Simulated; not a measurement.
# What SrHfO3 (model cell, started as cubic perovskite with Hf in the octahedra) distorts into

Wanted: the energy along a soft mode of SrHfO3 (model cell, started as cubic perovskite with Hf in the octahedra) and the structure at the end.

Calculated with an electronic-structure code; DFT LDA, scalar-relativistic, plane waves, PAW; PAW set soft_1.

The structure was built from a prototype and need not be the compound's stable phase.

## (1) The structure

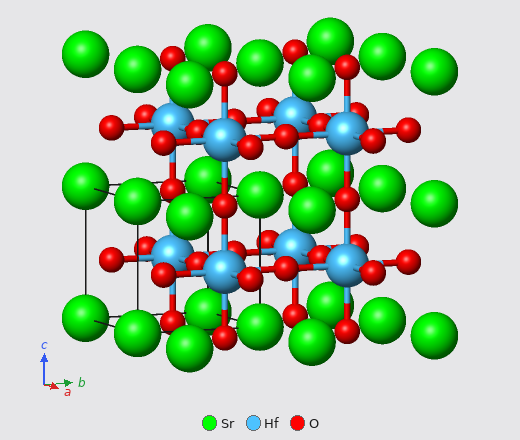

Start, viewed slightly off an axis; strontium green, hafnium blue, oxygen red. 2×2×2 cells are drawn. Some periodic images of atoms are drawn too.

## (2) Response at finite wavevector

The cell comes from relaxations at this level that are not shown. Stability and thermal properties need the whole zone. Linear response on a 4×4×4 q mesh gives force constants as far as a supercell of that size would, and the tensors from the zone-centre run are typed in so that the long-range dipole term is interpolated apart.

The input, input.yaml:

```yaml
crystal:
  lattice:
    - [4.0685590772, 0.0, 0.0]
    - [0.0, 4.0685590772, 0.0]
    - [0.0, 0.0, 4.0685590772]
  atoms:
    - { symbol: Sr, position: [0.0, 0.0, 0.0] }
    - { symbol: Hf, position: [0.5, 0.5, 0.5] }
    - { symbol: O, position: [0.5, 0.5, 0.0] }
    - { symbol: O, position: [0.5, 0.0, 0.5] }
    - { symbol: O, position: [0.0, 0.5, 0.5] }
kpoints:
  mp_grid: { grid: [8, 8, 8] }
hamiltonian:
  xc: lda
  pseudopotentials: { kind: paw, paw: { folder: soft_1 }, xc_functional: pbe }
scf:
  occupations: { method: fixed }
output:
  eigenvalues: true
phonons:
  method: dfpt
  qmesh: [4, 4, 4]
  temperatures: { t_max: 1000, t_step: 50 }
  qpath:
    path:
      - [[0.0, 0.0, 0.0], [0.0, 0.5, 0.0], [0.5, 0.5, 0.0], [0.0, 0.0, 0.0], [0.5, 0.5, 0.5], [0.0, 0.5, 0.0]]
      - [[0.5, 0.5, 0.5], [0.5, 0.5, 0.0]]
    npoints: 10
  non_analytic_term:
    high_frequency_dielectric_tensor: [[4.4835, 0.0, 0.0], [0.0, 4.4835, 0.0], [0.0, 0.0, 4.4835]]
    born_effective_charges:
      - { species: Sr, tensor: [[2.5858, 0.0, 0.0], [0.0, 2.5858, 0.0], [0.0, 0.0, 2.5858]] }
      - { species: Hf, tensor: [[5.8021, 0.0, 0.0], [0.0, 5.8021, 0.0], [0.0, 0.0, 5.8021]] }
      - { species: O, tensor: [[-1.8735, 0.0, 0.0], [0.0, -1.8735, 0.0], [0.0, 0.0, -4.641]] }
      - { species: O, tensor: [[-1.8735, 0.0, 0.0], [0.0, -4.641, 0.0], [0.0, 0.0, -1.8735]] }
      - { species: O, tensor: [[-4.641, 0.0, 0.0], [0.0, -1.8735, 0.0], [0.0, 0.0, -1.8735]] }
    source: "zone-centre run at this cell"
```

On the command line:

```
dft run input.yaml --threads 8 --pin off --max-ram 16384MiB --backend cpu --events-out ev --progress --plain --runs-dir out
```

Numbers of over 12 decimals in the logs are rounded to 6 here.

What it wrote:

```text
Engine: dft, aarch64-unknown-linux-gnu
Pseudopotentials: kind: paw
Pseudopotential: Sr, paw, valence charge 10, recommended cutoff 420 eV (normal), soft_1/Sr.paw
Pseudopotential: Hf, paw, valence charge 26, recommended cutoff 420 eV (normal), soft_1/Hf.paw
Pseudopotential: O, paw, valence charge 6, recommended cutoff 420 eV (normal), soft_1/O.paw
Functional definition: SPW92
  exchange = slater_x
  correlation = pw_c
Crystal: 5 atoms, lattice volume = 67.348 Å³
Basis set: ecut = 420 eV, 1357 PW (Γ), exchange–correlation on 60×60×60 points (8 copies of the dense FFT grid, shifted against one another)
Bands: 33, of which v1, the nominal top of the filled ones, is band 27 counted from 1 (26 counted from 0)
Symmetry: 48 space group operations
k-points: 35 of 512
Non-local potential: Sr, projectors of the file, l = 0: 3, l = 1: 2, l = 2: 2
Non-local potential: Hf, projectors of the file, l = 0: 3, l = 1: 2, l = 2: 2, l = 3: 3
Non-local potential: O, projectors of the file, l = 0: 2, l = 1: 2, l = 2: 1
PAW form: soft (Blöchl's): semilocal exchange-correlation on the pseudo side does not see the compensation charge
PAW frozen core: Sr, regenerated for the run's functional, and the local potential with it (the file was generated under x = pbe(κ = 0.804, μ = 0.219515), c = pbe(β = 0.066725))
PAW frozen core: Hf, regenerated for the run's functional, and the local potential with it (the file was generated under x = pbe(κ = 0.804, μ = 0.219515), c = pbe(β = 0.066725))
PAW frozen core: O, regenerated for the run's functional, and the local potential with it (the file was generated under x = pbe(κ = 0.804, μ = 0.219515), c = pbe(β = 0.066725))
PAW one-centre angular grid: Sr, 110 points (default); XC on 64 Gauss nodes
PAW one-centre angular grid: Hf, 590 points (default); XC on 64 Gauss nodes
PAW one-centre angular grid: O, 110 points (default); XC on 64 Gauss nodes
Initial density: superposition of atomic densities (chi_scale 0.1, normalization cell, long waves kept (reshape's long-wave potential 0.00 eV rms))
Initial wavefunctions: pseudopotential atomic-orbital guess
Functional: x = slater, c = lda
SCF iter   1: F=—  HF=-20598.539665 eV  |F-HF|=—  |Δ(HF+E_count)|=         —  Δρ=9.14e-2  dr2=4.71e0  ethr=3.10e-3  ⟨swp⟩=5.1  Hψ=4337  notcnv=0  defer=106
preconditioner: auto → Resta (q_TF=auto, 2.630 Å⁻¹)  ε∞=4.1  [insulator: Δε(μ)=2.225 eV  Ē_g=18.147 eV  n_scr=18 (ndim 8)  ℏωp=32.0 eV  f_vac=0.000  ε∞_Penn≈4.1]
SCF iter   2: F=—  HF=-20597.411078 eV  |F-HF|=—  |Δ(HF+E_count)|=    1.13e0  Δρ=3.43e-2  dr2=6.86e-1  ethr=3.10e-3  ⟨swp⟩=2.7  Hψ=2581  notcnv=0  defer=104
SCF iter   3: F=—  HF=-20597.215359 eV  |F-HF|=—  |Δ(HF+E_count)|=   1.96e-1  Δρ=1.85e-2  dr2=1.97e-1  ethr=1.27e-3  ⟨swp⟩=2.0  Hψ=1819  notcnv=0  defer=120
SCF iter   4: F=—  HF=-20597.169455 eV  |F-HF|=—  |Δ(HF+E_count)|=   4.59e-2  Δρ=5.68e-3  dr2=1.12e-2  ethr=3.66e-4  ⟨swp⟩=3.1  Hψ=2212  notcnv=0  defer=131
SCF iter   5: F=—  HF=-20597.174250 eV  |F-HF|=—  |Δ(HF+E_count)|=   4.80e-3  Δρ=2.10e-3  dr2=2.60e-3  ethr=2.07e-5  ⟨swp⟩=2.1  Hψ=1987  notcnv=0  defer=132
SCF iter   6: F=—  HF=-20597.173281 eV  |F-HF|=—  |Δ(HF+E_count)|=   9.70e-4  Δρ=3.69e-4  dr2=9.40e-5  ethr=4.81e-6  ⟨swp⟩=2.0  Hψ=2122  notcnv=0  defer=133
SCF iter   7: F=—  HF=-20597.173355 eV  |F-HF|=—  |Δ(HF+E_count)|=   7.46e-5  Δρ=1.34e-4  dr2=1.10e-5  ethr=1.74e-7  ⟨swp⟩=2.0  Hψ=2026  notcnv=0  defer=115
SCF iter   8: F=—  HF=-20597.173364 eV  |F-HF|=—  |Δ(HF+E_count)|=   8.34e-6  Δρ=3.65e-5  dr2=9.19e-7  ethr=2.03e-8  ⟨swp⟩=2.0  Hψ=1828  notcnv=0  defer=92
SCF iter   9: F=—  HF=-20597.173356 eV  |F-HF|=—  |Δ(HF+E_count)|=   7.21e-6  Δρ=6.93e-6  dr2=3.70e-8  ethr=1.70e-9  ⟨swp⟩=2.1  Hψ=1680  notcnv=0  defer=72
SCF iter  10: F=—  HF=-20597.173356 eV  |F-HF|=—  |Δ(HF+E_count)|=   3.38e-9  Δρ=6.98e-7  dr2=2.88e-10  ethr=6.85e-11  ⟨swp⟩=2.1  Hψ=2023  notcnv=0  defer=72
SCF iter  11: F=—  HF=-20597.173356 eV  |F-HF|=—  |Δ(HF+E_count)|=  1.46e-11  Δρ=3.42e-7  dr2=6.31e-11  ethr=1.00e-12  ⟨swp⟩=2.0  Hψ=1981  notcnv=0  defer=72
SCF iter  12: F=-20597.173356 eV  HF=-20597.173356 eV  |F-HF|=1.46e-11  |Δ(HF+E_count)|=  1.46e-11  Δρ=1.05e-7  dr2=6.60e-12  ethr=1.00e-12  ⟨swp⟩=13.4  Hψ=8606  notcnv=0
SCF 1 converged in 12 iterations: F = -20597.173356 eV  dr2 = 6.60e-12
  greatest PAW one-centre occupation: 0.998 electrons in one spin orbital (limit 2), on the Hf atom at site 1 (counted from 0), in its partial waves of l = 3
NSCF: frozen V_eff on 35 k-points
NSCF: frozen V_eff on 125 k-points
DFPT response loops at q = (0, 0, 0) (fractional): preconditioner auto → none (the input reference at scf.mixing.eps_inf says where Resta's filter doesn't serve); β = 0.50; Broyden in place of MSR1
NSCF: frozen V_eff on 400 k-points
DFPT response loops at q = (0, 0, 0.25) (fractional): preconditioner auto → Resta (q_TF=auto, 2.630 Å⁻¹)  ε∞=4.0 (no band partly filled); β = 1.00, the filter's whole step (`scf.mixing.beta` (0.50) is not read by the response loops at its default; to damp them type it under 1.00, their step now; it binds the ground state too); Broyden in place of MSR1
NSCF: frozen V_eff on 250 k-points
DFPT response loops at q = (0, 0, -0.5) (fractional): mixed as the last ones told, above
NSCF: frozen V_eff on 640 k-points
DFPT response loops at q = (0, 0.25, 0.25) (fractional): mixed as the last ones told, above
NSCF: frozen V_eff on 400 k-points
DFPT response loops at q = (0, 0.25, -0.5) (fractional): mixed as the last ones told, above
NSCF: frozen V_eff on 250 k-points
DFPT response loops at q = (0, -0.5, -0.5) (fractional): mixed as the last ones told, above
NSCF: frozen V_eff on 1024 k-points
DFPT response loops at q = (0.25, 0.25, 0.25) (fractional): preconditioner auto → none (the input reference at scf.mixing.eps_inf says where Resta's filter doesn't serve); β = 0.50; Broyden in place of MSR1
NSCF: frozen V_eff on 640 k-points
DFPT response loops at q = (0.25, 0.25, -0.5) (fractional): preconditioner auto → Resta (q_TF=auto, 2.630 Å⁻¹)  ε∞=4.0 (no band partly filled); β = 1.00, the filter's whole step (`scf.mixing.beta` (0.50) is not read by the response loops at its default; to damp them type it under 1.00, their step now; it binds the ground state too); Broyden in place of MSR1
NSCF: frozen V_eff on 400 k-points
DFPT response loops at q = (0.25, -0.5, -0.5) (fractional): mixed as the last ones told, above
NSCF: frozen V_eff on 250 k-points
DFPT response loops at q = (-0.5, -0.5, -0.5) (fractional): preconditioner auto → none (the input reference at scf.mixing.eps_inf says where Resta's filter doesn't serve); β = 0.50; Broyden in place of MSR1
SCF converged after 12 iterations
Free energy (F): -20597.173356 eV
Harris-Foulkes:  -20597.173356 eV  (|F-HF|=1.46e-11)
Internal energy: -20597.173356 eV  (E = F + TS)
E sigma→0 (E₀):  -20597.173356 eV
Fermi energy:    10.490427 eV
--- Per-component energies (eV) ---
  E_band       = -139.595604
  E_kinetic    = 1146.817195
  E_local      = -9450.980066  (includes V_loc(G=0)·N_el)
  E_nonlocal   = 480.030710
  E_hartree    = 4312.921865
  E_xc         = -651.496003
  E_vxc        = -685.144433  (∫ρ·V_xc dr)
  E_paw        = -10508.379013  (= ΣΔE_a)
  E_vpaw       = -256.165073  (= ΣTr[D̂ρ^β])
  E_aug_tail   = 0.002416  (compensation charges beyond the density's cutoff)
  E_ewald      = -5929.132448
  E_core_change = 3.041987  (= ΣΔE_core)
  E_smearing   = -0.000000  (= −TS)
  E_closure    = -0.000000  (closes the sum)
  Σ components = -20597.173356   (vs F -20597.173356, Δ=0.00e0)
--- Band table (eV; the first three rows and the last of 35) ---
  k-point 0: bands = [... 23 lower, 9.4740, 10.3638, 10.3638, 10.3638, 14.1916, 14.1916, 14.1916, 15.2151, ... 2 higher]
  k-point 1: bands = [... 23 lower, 9.3530, 9.8270, 10.3093, 10.3093, 14.2625, 14.6000, 14.6000, 15.5561, ... 2 higher]
  k-point 2: bands = [... 23 lower, 8.9237, 9.0872, 10.2285, 10.2285, 14.4528, 15.5691, 15.5691, 16.1568, ... 2 higher]
  k-point 34: bands = [... 23 lower, 6.8691, 10.4904, 10.4904, 10.4904, 16.7801, 16.7801, 16.7801, 18.9291, ... 2 higher]
--- Phonons (Γ-DFPT): 4 representative perturbations + reference (Σ response iterations 12) ---
  ASR residual: 6.197e-5 → 0.000e0 eV/Å²; symmetrization residual: 1.559e-6 eV/Å²
  ASR residual per site (eV/Å²): 1.02e-5 1.97e-5 6.20e-5 6.20e-5 6.20e-5
  Γ frequencies (cm⁻¹): -68.48 -68.48 -68.48 0.00 0.00 0.00 101.32 101.32 101.32 177.81 177.81 177.81 612.51 612.51 612.51
--- Phonons (arbitrary-q DFPT): 10 irreducible q on the 4×4×4 mesh ---
  q = [0.0000, 0.0000, 0.0000] (star 1, of the zone-centre solve; hermiticity 1.57e-7, symmetrization 2.28e-12): -68.48 -68.48 -68.48 0.00 0.00 0.00 101.32 101.32 101.32 177.81 177.81 177.81 612.51 612.51 612.51
  q = [0.0000, 0.0000, 0.2500] (star 6, 9 solved perturbations in 1560 linear systems a pass and spin channel, the states on 200 of 512 k-point pairs; hermiticity 9.07e-8, symmetrization 1.19e-12): -27.21 -27.21 47.68 47.68 117.25 136.48 144.83 144.83 150.02 199.18 199.18 360.96 609.04 609.04 803.26
  q = [0.0000, 0.0000, -0.5000] (star 3, 9 solved perturbations in 975 linear systems a pass and spin channel, the states on 125 of 512 k-point pairs; hermiticity 1.00e-7, symmetrization 1.68e-12): 47.01 47.01 60.35 60.35 147.74 149.85 149.85 161.42 183.11 239.22 239.22 373.01 605.29 605.29 824.87
  q = [0.0000, 0.2500, 0.2500] (star 12, 9 solved perturbations in 2460 linear systems a pass and spin channel, the states on 320 of 512 k-point pairs; hermiticity 1.04e-7, symmetrization 3.55e-14): -77.50 -7.33 37.71 84.33 89.57 130.42 144.00 188.88 203.38 237.53 249.99 371.80 605.64 652.12 824.26
  q = [0.0000, 0.2500, -0.5000] (star 12, 15 solved perturbations on 200 of 512 k-point pairs; hermiticity 1.25e-7, symmetrization 1.38e-14): -101.74 37.57 55.42 57.44 97.24 136.43 174.02 197.09 240.01 258.07 287.04 381.69 601.97 659.50 844.62
  q = [0.0000, -0.5000, -0.5000] (star 3, 9 solved perturbations in 975 linear systems a pass and spin channel, the states on 125 of 512 k-point pairs; hermiticity 1.09e-7, symmetrization 5.01e-14): -174.05 -33.65 -33.65 65.95 104.63 169.22 169.22 240.90 240.90 302.77 302.77 390.53 598.37 679.32 864.98
  q = [0.2500, 0.2500, 0.2500] (star 8, 4 solved perturbations in 1376 linear systems a pass and spin channel, the states on 512 of 512 k-point pairs; hermiticity 9.00e-8, symmetrization 7.20e-13): -93.62 -57.03 -57.03 64.11 64.11 79.14 183.50 193.50 193.50 298.93 298.93 372.64 648.04 648.04 842.89
  q = [0.2500, 0.2500, -0.5000] (star 12, 9 solved perturbations in 2460 linear systems a pass and spin channel, the states on 320 of 512 k-point pairs; hermiticity 1.69e-7, symmetrization 1.17e-12): -123.68 -82.08 -53.32 59.34 60.32 81.45 186.31 188.08 243.35 315.17 328.71 377.75 643.92 661.35 861.24
  q = [0.2500, -0.5000, -0.5000] (star 6, 9 solved perturbations in 1560 linear systems a pass and spin channel, the states on 200 of 512 k-point pairs; hermiticity 1.11e-7, symmetrization 2.92e-13): -180.52 -108.23 -108.23 68.82 68.82 69.40 181.54 241.22 241.22 344.10 344.10 379.67 646.77 674.51 878.36
  q = [-0.5000, -0.5000, -0.5000] (star 1, 4 solved perturbations in 350 linear systems a pass and spin channel, the states on 125 of 512 k-point pairs; hermiticity 1.51e-7, symmetrization 5.26e-12): -186.91 -186.91 -186.91 70.09 70.09 70.09 236.15 236.15 236.15 368.26 368.26 368.26 669.63 669.63 892.55
  sum rule: each row above includes the acoustic sum rule's correction from the zone centre's row sums; it moved no ω² by more than (1.03 cm⁻¹)²
  mesh force constants: q→R imaginary residual 1.23e-18; ASR residual 6.197e-5 → 0.000e0 eV/Å²; symmetrization residual 4.619e-14 eV/Å²
  interpolated dispersion: 63 rows × 15 modes
  density of states and harmonic sums: on the 16×16×16 q-mesh, interpolated from the force constants of a 4×4×4 supercell (with the dipole–dipole term of supplied tensors)
  largest difference from the sums on the solved wave vectors: F 8.15e-2 eV, S 1.10e-4 and C_V 2.80e-5 eV/K
  zero-point energy: 0.243923 eV/cell   skipped modes (ω ≤ 0): 328, of them read as no rigid motion or as one in doubt: 325 (1.923e0 modes/cell left out, lowest -186.91 cm⁻¹)   left out of the sums: 1.28e-1 of the cell's modes: C_V's classical limit lies that fraction below 3 k_B per atom; for a crystal, a wire or a layer, F and S can be off by more, and a phonons.interpolated_qmesh denser along its periods is the remedy for the sampling
```

It took 8.7 min on 8 threads of Arm Neoverse V2, shared host; peak memory 2.8 GiB; 67 min of CPU time.

Numbers from this step:

```yaml
gap_on_the_k_mesh: 3.701 eV
volume_per_atom: 13.47 Å³
sum_rule_residual_before_enforcement: 6.20e-5 eV/Å²
lowest_frequency_on_the_path: -186.9 cm⁻¹
point_group: m-3m
highest_frequency_on_the_path_or_at_a_solved_wavevector: 892.5 cm⁻¹
highest_optical_mode_at_the_zone_centre_no_lo_to_term: 612.5 cm⁻¹
lowest_optical_zone_centre_mode: -68.48 cm⁻¹
lowest_mode_on_the_q_mesh_acoustic_modes_at_gamma_apart: -186.9 cm⁻¹
```

Frequencies (cm⁻¹) solved at each irreducible wavevector; negative means imaginary. Frequencies by wavevector, by row:

```csv
q in reciprocal lattice units,star,mode 1,mode 2,mode 3,mode 4,mode 13,mode 14,mode 15
0 0 0,1,-68.5,-68.5,-68.5,0,612.5,612.5,612.5
0 0 0.25,6,-27.2,-27.2,47.7,47.7,609,609,803.3
0 0 -0.5,3,47,47,60.4,60.4,605.3,605.3,824.9
0 0.25 0.25,12,-77.5,-7.3,37.7,84.3,605.6,652.1,824.3
0 0.25 -0.5,12,-101.7,37.6,55.4,57.4,602,659.5,844.6
0 -0.5 -0.5,3,-174.1,-33.6,-33.6,66,598.4,679.3,865
0.25 0.25 0.25,8,-93.6,-57,-57,64.1,648,648,842.9
0.25 0.25 -0.5,12,-123.7,-82.1,-53.3,59.3,643.9,661.4,861.2
0.25 -0.5 -0.5,6,-180.5,-108.2,-108.2,68.8,646.8,674.5,878.4
-0.5 -0.5 -0.5,1,-186.9,-186.9,-186.9,70.1,669.6,669.6,892.5
```

Interpolated from a 4×4×4 q mesh, with the LO-TO term (at Γ the limit along the path; where Γ stands inside the path, tables give the limit on arrival). Phonon branches along the path, in cm⁻¹:

```csv
point,branch 1,branch 2,branch 3,branch 4,branch 12,branch 13,branch 14,branch 15
Γ,-68,-68,0,0,348,612,612,776
X,47,47,60,60,373,605,605,825
M,-174,-34,-34,66,390,598,679,865
Γ,-68,-68,0,0,348,612,612,776
R,-187,-187,-187,70,368,670,670,892
X,47,47,60,60,373,605,605,825
jump to R,-187,-187,-187,70,368,670,670,892
M,-174,-34,-34,66,390,598,679,865
```

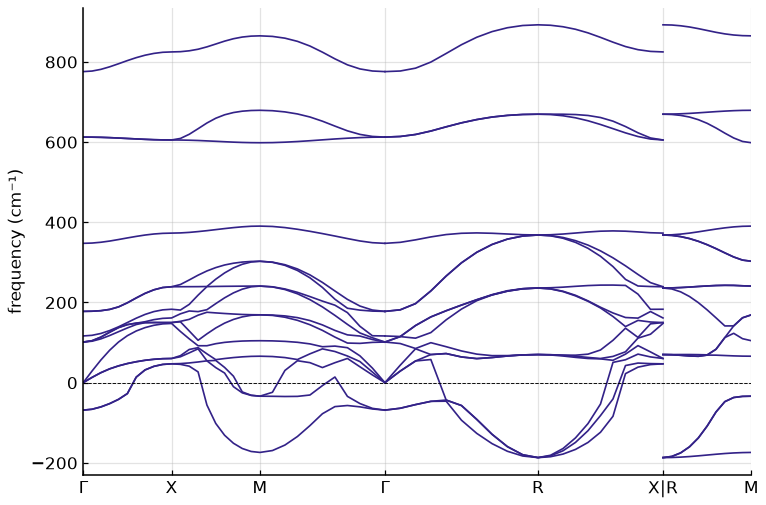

Phonon branches along the path.

Symmetry leaves 10 wavevectors to solve. The lowest mode among them, the acoustic zeros apart, lies at q = (-0.5, -0.5, -0.5) and is imaginary, 186.9i cm⁻¹, so the energy falls along it.

## (3) The mode frozen in, largest atomic shift 0 Å

The mode followed lies at q = (0.25, -0.5, -0.5) with frequency 180.5i cm⁻¹, one of the unstable modes though not the softest. At small amplitude the distorted cell has space group no. 140 by a symmetry search on the positions. The undistorted cell that holds it gives the zero of energy on the same k mesh.

System of this step: SrHfO3 (model cell, started as cubic perovskite with Hf in the octahedra). The structure is cubic, space group Pm-3m (No. 221). Conventional cell: a = 4.069 Å, b = 4.069 Å, c = 4.069 Å, α = 90.00°, β = 90.00°, γ = 90.00°. Nearest to Sr lie 12 O at 2.88 Å. Nearest to Hf lie 6 O at 2.03 Å. Nearest to O lie 2 Hf at 2.03 Å and 4 Sr at 2.88 Å. O has 2 Hf at 2.03 Å and 4 Sr at 2.88 Å nearest. Farther neighbours and most contacts between anions are not listed.

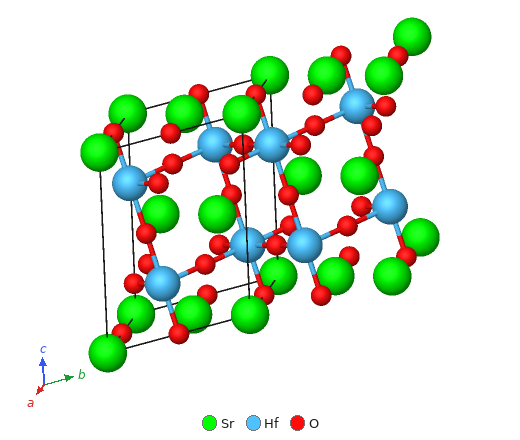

The cell of this step (strontium green, hafnium blue, oxygen red). 1×2×1 cells are drawn. Some periodic images of atoms are drawn too.

The input, input.yaml:

```yaml
crystal:
  lattice:
    - [0.0, -4.0685590772, -4.0685590772]
    - [0.0, -4.0685590772, 4.0685590772]
    - [-8.1371181544, -4.0685590772, 0.0]
  atoms:
    - { symbol: Sr, position: [0.75, 0.75, 0.5] }
    - { symbol: Sr, position: [0.25, 0.25, 0.5] }
    - { symbol: Sr, position: [0.5, 0.5, 0.0] }
    - { symbol: Sr, position: [0.0, 0.0, 0.0] }
    - { symbol: Hf, position: [0.375, 0.875, 0.25] }
    - { symbol: Hf, position: [0.875, 0.375, 0.25] }
    - { symbol: Hf, position: [0.125, 0.625, 0.75] }
    - { symbol: Hf, position: [0.625, 0.125, 0.75] }
    - { symbol: O, position: [0.625, 0.625, 0.25] }
    - { symbol: O, position: [0.125, 0.125, 0.25] }
    - { symbol: O, position: [0.375, 0.375, 0.75] }
    - { symbol: O, position: [0.875, 0.875, 0.75] }
    - { symbol: O, position: [0.625, 0.125, 0.25] }
    - { symbol: O, position: [0.125, 0.625, 0.25] }
    - { symbol: O, position: [0.375, 0.875, 0.75] }
    - { symbol: O, position: [0.875, 0.375, 0.75] }
    - { symbol: O, position: [0.25, 0.75, 0.5] }
    - { symbol: O, position: [0.75, 0.25, 0.5] }
    - { symbol: O, position: [0.0, 0.5, 0.0] }
    - { symbol: O, position: [0.5, 0.0, 0.0] }
kpoints:
  mp_grid: { grid: [4, 4, 4] }
hamiltonian:
  xc: lda
  pseudopotentials: { kind: paw, paw: { folder: soft_1 }, xc_functional: pbe }
scf:
  occupations: { method: gaussian, width: 0.02 }
output:
  forces: true
  stress: true
  eigenvalues: true
```

What it wrote:

```text
[...]
Crystal: 20 atoms, lattice volume = 269.390 Å³
Basis set: ecut = 420 eV, 5299 PW (Γ)
Bands: 130, of which v1, the nominal top of the filled ones, is band 108 counted from 1 (107 counted from 0)
Symmetry: 64 space group operations
[...]
k-points: 13 of 64
[...]
k-point 0: bands = [... 104 lower, 10.3639, 10.3639, 10.4520, 10.4520, 14.1915, 14.1915, 14.1915, 14.7927, ... 13 higher]
  k-point 1: bands = [... 104 lower, 10.3294, 10.3294, 10.4252, 10.4793, 14.2625, 14.6000, 14.6000, 14.6812, ... 13 higher]
  k-point 2: bands = [... 104 lower, 10.4142, 10.4905, 10.4905, 10.4906, 14.4528, 14.4528, 15.5691, 15.5691, ... 13 higher]
  k-point 12: bands = [... 104 lower, 10.0558, 10.0558, 10.3035, 10.3035, 15.1588, 15.1588, 16.8199, 16.8199, ... 13 higher]
[key lines of the parts left out:]
SCF converged after 11 iterations
Free energy (F): -82388.692282 eV
Fermi energy:    12.341051 eV
P = ⅓ Tr σ = -0.0010 GPa (-0.010 kbar)
```

It took 4.4 s on 8 threads; peak memory 1.6 GiB; 33 s of CPU time.

Numbers from this step:

* pressure: -9.72e-4 GPa
* energy from the undistorted cell: 0 meV/atom

At this level the gap is 3.70 eV on the k-mesh of the self-consistent run, which can miss the band edges.

[end of part 1 of 2]

[Logs are printed without paths, hosts, clocks, repeated set-up lines and the standing remarks that a program may print on its own settings, such as how far it seeks lower states.]

[Hosts, paths, dates, database ids (printed as entryN), source tags and the programs' standing remarks are cut or masked in the printed files.]
